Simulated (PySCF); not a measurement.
## CH4BFO: geometry relaxation (part 1 of 2)

CH4BFO, computed with RKS PBE0-D4/def2-TZVP, density fitting (PySCF 2.14.0).

The geometry is a transition state displaced along its imaginary mode. The reaction was set up to form H2–H5 and B1–C4 and to break B1–H2 and C4–H5 (atoms counted from 1 in the order of the input); sticks are drawn by distance alone.

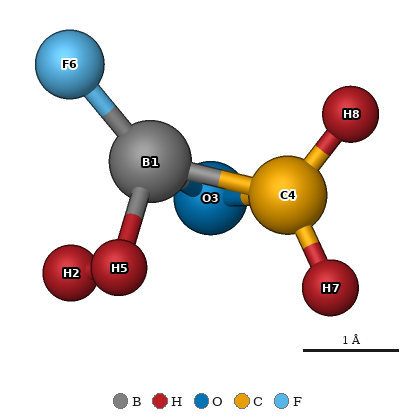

*The input geometry (ball-and-stick view, seen at a tilt; atoms are numbered from 1 in the order of the input).*

Bond lengths as drawn: B–C 1.49 Å, B–F 1.35 Å, B–H 1.44 Å, B–O 1.38 Å, C–H 1.08 to 1.10 Å, C–O 1.47 Å and H–H 0.66 Å.

### Key numbers

```tsv
quantity	value
outcome	converged
total energy	−6538.5002 eV
largest force (length of the vector) at the end	0.006 eV/Å
hardware	4 threads of AMD EPYC, 180 GiB of memory available, shared host
wall time	9.6 min (CPU time 32 min)
peak memory	1.4 GiB
```

### The input
```python
import json, numpy as np
from pyscf import gto, scf, dft, mp, cc
EV, BOHR = 27.211386245988, 0.529177210903
mol = gto.M(atom="""
B 0.002762 -0.626218 0.069942
H 0.585054 -0.717196 -1.311012
O -1.267712 -0.120319 -0.087060
C -0.238476 0.800914 0.427111
H 0.890962 -0.228161 -0.989845
F 0.448240 -1.785347 0.609223
H -0.119359 1.688173 -0.208081
H -0.301372 0.988153 1.489821
""", basis="def2-tzvp", charge=0, spin=0, max_memory=8670, verbose=0)
def mean_field(mol, dm=None):
    mf = dft.RKS(mol, xc="pbe0").density_fit()
    mf.conv_tol = 1e-9; mf.grids.level = 4
    mf.kernel(dm0=dm)
    if not mf.converged: mf = mf.newton().run(mf.mo_coeff, mf.mo_occ)
    assert mf.converged
    return mf
def d4(mol):
    from pyscf.dispersion.dftd4 import DFTD4Dispersion
    real = gto.M(atom=[(mol.atom_pure_symbol(i), mol.atom_coord(i)) for i in range(8)], unit='B', charge=mol.charge, spin=None, basis='def2-svp', verbose=0)
    r = DFTD4Dispersion(real, xc="pbe0", atm=True).get_dispersion(grad=True); return r["energy"], r["gradient"]
def energy_and_gradient(mol, dm=None):
    mf = mean_field(mol, dm); e, g = d4(mol)
    return mf, (mf.e_tot + e) * EV, (mf.nuc_grad_method().kernel()[:8] + g) * EV / BOHR
out = {}
# rational-function steps on a BFGS-updated Hessian; the first Hessian (eV/A^2) comes from GFN2-xTB
H = np.load("h0.npy"); x = mol.atom_coords(unit="A").ravel(); dm = old = None; trust = 0.2; steps = []
for it in range(90):
    mol.set_geom_(x.reshape(-1, 3), unit="A"); mf, e, g = energy_and_gradient(mol, dm); g = g.ravel(); dm = mf.make_rdm1()
    print(f"relax step {it + 1}: E = {e:.6f} eV, largest force component {abs(g).max():.4f} eV/A", flush=True); steps.append([e, x.reshape(-1, 3).tolist(), (-g).reshape(-1, 3).tolist()])
    if abs(g).max() < 0.008: out['converged'] = True; break
    if old is not None:
        s, z = x - old[0], g - old[1]
        if s @ z > 1e-8: H = H + np.outer(z, z) / (s @ z) - np.outer(H @ s, H @ s) / (s @ H @ s)
        trust = max(0.03, trust / 2) if e > old[2] + 1e-4 else min(0.35, trust * 1.3)
    w, V = np.linalg.eigh(H); w = np.maximum(abs(w), 0.08); f = V.T @ g; M = np.diag(np.append(w, 0.0)); M[-1, :-1] = M[:-1, -1] = f
    dx = V @ (-f / (w - np.linalg.eigvalsh(M)[0])); big = np.linalg.norm(dx.reshape(-1, 3), axis=1).max(); dx *= min(1, trust / big)
    old = (x, g, e); x = x + dx
out.update(energy=e, forces=steps[-1][2], positions=steps[-1][1], steps=steps)
out['s2'] = mf.spin_square()[0]; out['nelec'] = mol.nelec
print(f"Total energy {out['energy']:.6f} eV, <S^2> {out['s2']:.4f}")
json.dump(out, open("out.json", "w"), default=float)
```

Launched with:
```bash
OMP_NUM_THREADS=4 python run.py
```

### The program's output
```
relax step 1: E = -6537.487807 eV, largest force component 4.1606 eV/A
relax step 2: E = -6538.004992 eV, largest force component 0.7965 eV/A
relax step 3: E = -6538.218913 eV, largest force component 0.8792 eV/A
relax step 4: E = -6538.392663 eV, largest force component 0.6492 eV/A
relax step 5: E = -6538.192849 eV, largest force component 2.9465 eV/A
relax step 6: E = -6538.428174 eV, largest force component 1.0548 eV/A
relax step 7: E = -6538.309087 eV, largest force component 1.6806 eV/A
relax step 8: E = -6538.471692 eV, largest force component 0.3804 eV/A
relax step 9: E = -6538.478876 eV, largest force component 0.2022 eV/A
relax step 10: E = -6538.483080 eV, largest force component 0.2173 eV/A
relax step 11: E = -6538.486704 eV, largest force component 0.1221 eV/A
relax step 12: E = -6538.489795 eV, largest force component 0.1416 eV/A
relax step 13: E = -6538.491793 eV, largest force component 0.0641 eV/A
relax step 14: E = -6538.492797 eV, largest force component 0.0323 eV/A
relax step 15: E = -6538.492956 eV, largest force component 0.0159 eV/A
relax step 16: E = -6538.493006 eV, largest force component 0.0149 eV/A
relax step 17: E = -6538.493064 eV, largest force component 0.0134 eV/A
relax step 18: E = -6538.493283 eV, largest force component 0.0184 eV/A
relax step 19: E = -6538.493547 eV, largest force component 0.0229 eV/A
relax step 20: E = -6538.493860 eV, largest force component 0.0312 eV/A
relax step 21: E = -6538.494145 eV, largest force component 0.0251 eV/A
relax step 22: E = -6538.494298 eV, largest force component 0.0215 eV/A
relax step 23: E = -6538.494425 eV, largest force component 0.0130 eV/A
relax step 24: E = -6538.494605 eV, largest force component 0.0158 eV/A
relax step 25: E = -6538.494968 eV, largest force component 0.0436 eV/A
relax step 26: E = -6538.495315 eV, largest force component 0.0831 eV/A
relax step 27: E = -6538.495631 eV, largest force component 0.0536 eV/A
relax step 28: E = -6538.495981 eV, largest force component 0.0810 eV/A
relax step 29: E = -6538.496286 eV, largest force component 0.0574 eV/A
relax step 30: E = -6538.496021 eV, largest force component 0.2100 eV/A
relax step 31: E = -6538.496783 eV, largest force component 0.0469 eV/A
relax step 32: E = -6538.497010 eV, largest force component 0.0269 eV/A
relax step 33: E = -6538.497376 eV, largest force component 0.1024 eV/A
relax step 34: E = -6538.497653 eV, largest force component 0.0545 eV/A
relax step 35: E = -6538.498020 eV, largest force component 0.0288 eV/A
relax step 36: E = -6538.498304 eV, largest force component 0.0390 eV/A
relax step 37: E = -6538.498627 eV, largest force component 0.0294 eV/A
relax step 38: E = -6538.498854 eV, largest force component 0.0502 eV/A
relax step 39: E = -6538.499165 eV, largest force component 0.0438 eV/A
relax step 40: E = -6538.499325 eV, largest force component 0.0678 eV/A
relax step 41: E = -6538.499532 eV, largest force component 0.0350 eV/A
relax step 42: E = -6538.499674 eV, largest force component 0.0201 eV/A
relax step 43: E = -6538.499812 eV, largest force component 0.0146 eV/A
relax step 44: E = -6538.499950 eV, largest force component 0.0362 eV/A
relax step 45: E = -6538.500068 eV, largest force component 0.0249 eV/A
relax step 46: E = -6538.500167 eV, largest force component 0.0160 eV/A
relax step 47: E = -6538.500232 eV, largest force component 0.0044 eV/A
```

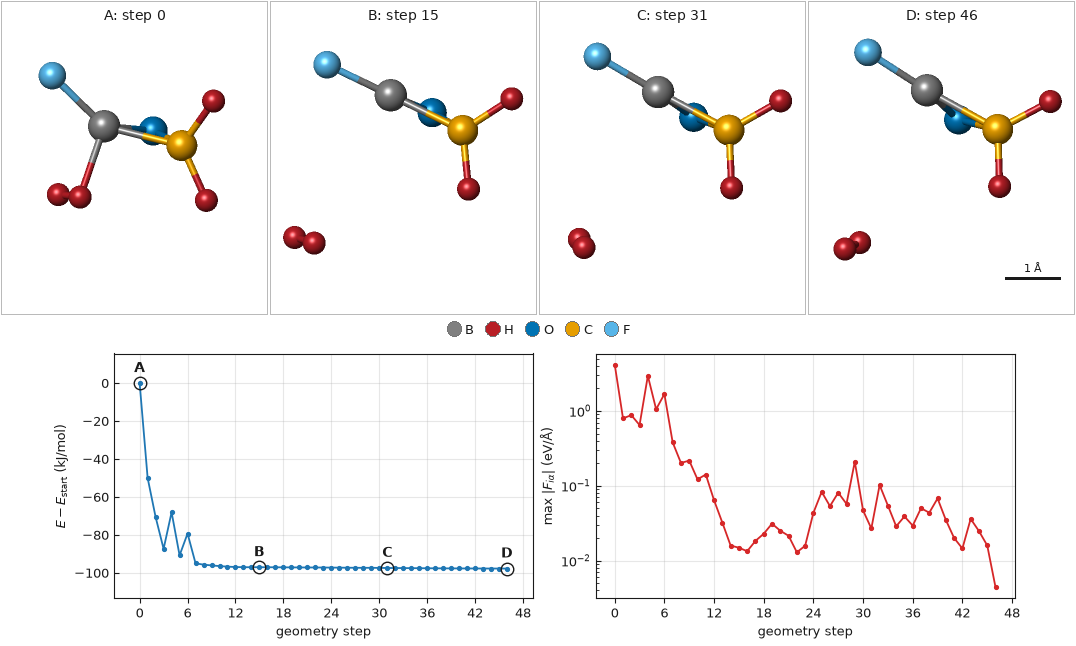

*Frames of the relaxation (ball-and-stick view, seen on its broad side) above the curves, on which the letters mark them (the first geometry is step 0 here and step 1 in the log).*

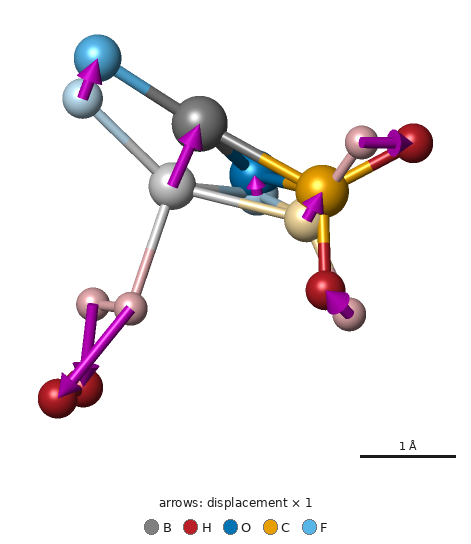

*Start (faint) and end (solid) with the displacements as pink arrows, at true length (ball-and-stick view, seen on its broad side). The two geometries are laid on each other by the best rigid fit.*

H5 moves most after the best rigid fit: 1.22 Å. By element the largest moves are H 1.22 Å, B 0.72 Å, F 0.45 Å, C 0.34 Å, O 0.21 Å. Among the contacts that change: B1–H5 1.439 → 3.276 Å, H2–H5 0.660 → 0.747 Å, O3–C4 1.474 → 1.531 Å, B1–O3 1.376 → 1.325 Å. Among the angles that change: C4–B1–F6 141.0° → 156.9°, B1–C4–H8 114.3° → 122.7°, O3–B1–F6 131.6° → 137.8°. Over 46 geometry steps the energy falls by 97.7 kJ/mol. The largest force component goes from 4.2 to 0.0044 eV/Å. (Atoms are counted from 1 in the order of the input.)

```
Total energy -6538.500232 eV, <S^2> 0.0000
```

### Trajectory as extended XYZ (Å, eV, eV/Å), 26 of the 47 frames kept, from step=1 to step=47
```
8
Properties=species:S:1:pos:R:3:forces:R:3 step=1 energy=-6537.48781
B     0.0028   -0.6262    0.0699   -0.4157  -0.9712   0.8556
H     0.5851   -0.7172   -1.3110   -2.3076  -4.1606  -3.1212
O    -1.2677   -0.1203   -0.0871    0.4307  -0.2858   0.1083
C    -0.2385    0.8009    0.4271   -0.1797   0.9809   0.1833
H     0.8910   -0.2282   -0.9898    2.8025   3.7979   2.0129
F     0.4482   -1.7853    0.6092   -0.1427   0.5862  -0.5302
H    -0.1194    1.6882   -0.2081    0.1706  -0.2895   0.2710
H    -0.3014    0.9882    1.4898   -0.3578   0.3415   0.2195
8
Properties=species:S:1:pos:R:3:forces:R:3 step=3 energy=-6538.21891
B    -0.0789   -0.6643    0.3199    0.8792  -0.6630   0.6398
H     0.5987   -0.7553   -1.5637    0.1928   0.0960  -0.2719
O    -1.2814   -0.1803    0.0993   -0.6205   0.3781  -0.0698
C    -0.2241    0.8270    0.5435   -0.1974   0.1842   0.4419
H     0.9896   -0.1976   -1.2406    0.0830  -0.1286  -0.3558
F     0.4679   -1.8636    0.5193   -0.3629   0.6990  -0.0603
H    -0.0236    1.5933   -0.2178   -0.0510  -0.3447   0.2536
H    -0.4479    1.2394    1.5445    0.0765  -0.2210  -0.5766
8
Properties=species:S:1:pos:R:3:forces:R:3 step=5 energy=-6538.19285
B    -0.1494   -0.6623    0.5194    1.9821  -2.9465  -0.5364
H     0.6352   -0.6418   -2.0962    0.5155   0.6191   0.3354
O    -1.3636   -0.2035    0.3596   -0.2694   0.3494   0.0389
C    -0.2582    0.7940    0.8010    0.1166  -1.7869  -1.4410
H     1.0923   -0.1130   -1.7673   -0.4866  -0.5759  -0.4398
F     0.5238   -1.8649    0.3639   -1.4946   2.4379   0.4748
H    -0.0589    1.5330    0.0865    0.2042   0.9387  -1.1660
H    -0.4224    1.1561    1.7362   -0.5678   0.9654   2.7347
8
Properties=species:S:1:pos:R:3:forces:R:3 step=7 energy=-6538.30909
B    -0.0994   -0.7033    0.5629   -0.6465  -1.1955  -0.5873
H     0.7290   -0.6180   -2.0014   -0.2013  -0.2624  -0.2044
O    -1.3131   -0.2274    0.2430    0.8685  -0.0581   0.3148
C    -0.2690    0.7731    0.7434   -0.7683   1.5639   0.8996
H     1.1243   -0.0939   -1.6691    0.2559   0.2810   0.0974
F     0.4449   -1.9162    0.4731   -0.2002   1.1447   0.3773
H     0.0085    1.4877   -0.0680   -0.1354  -0.4954   0.7839
H    -0.6247    1.2931    1.7185    0.8272  -0.9787  -1.6806
8
Properties=species:S:1:pos:R:3:forces:R:3 step=8 energy=-6538.47169
B    -0.1257   -0.6923    0.5447   -0.0499  -0.0894  -0.0921
H     0.7121   -0.6567   -2.0332   -0.0349  -0.0378  -0.0638
O    -1.3381   -0.2204    0.2879    0.0567   0.0342   0.0777
C    -0.2803    0.7875    0.7382   -0.0785   0.2769   0.2572
H     1.1231   -0.1239   -1.7150    0.0723   0.0528  -0.0294
F     0.4756   -1.8533    0.5206   -0.0186   0.0699   0.1000
H    -0.0440    1.5066   -0.0476   -0.0223  -0.0959   0.1310
H    -0.5216    1.2463    1.7077    0.0752  -0.2112  -0.3804
8
Properties=species:S:1:pos:R:3:forces:R:3 step=10 energy=-6538.48308
B    -0.1654   -0.6965    0.5743    0.2156   0.2095   0.0196
H     0.7134   -0.6600   -2.1352    0.0416   0.0634   0.0172
O    -1.3597   -0.1892    0.3305   -0.1894   0.0323  -0.0486
C    -0.2693    0.7870    0.7799    0.0018  -0.1091  -0.0410
H     1.1491   -0.1386   -1.8213   -0.0232  -0.0528  -0.0665
F     0.4366   -1.8506    0.5404   -0.0056  -0.2173   0.0433
H    -0.0117    1.5006    0.0052   -0.0100   0.0344  -0.0643
H    -0.4980    1.2359    1.7372   -0.0304   0.0389   0.1403
8
Properties=species:S:1:pos:R:3:forces:R:3 step=12 energy=-6538.48980
B    -0.1500   -0.6973    0.6031   -0.1128  -0.0079  -0.0468
H     0.7122   -0.6509   -2.2257    0.0101   0.0275   0.0101
O    -1.3614   -0.2030    0.3779    0.1416  -0.0191   0.0484
C    -0.2761    0.7827    0.8151    0.0440   0.0553  -0.0981
H     1.1582   -0.1330   -1.9237   -0.0019  -0.0195  -0.0322
F     0.4403   -1.8623    0.5567   -0.0267   0.0506   0.0454
H    -0.0360    1.4995    0.0306   -0.0401  -0.0515   0.0861
H    -0.4867    1.2318    1.7818   -0.0138  -0.0360  -0.0130
```
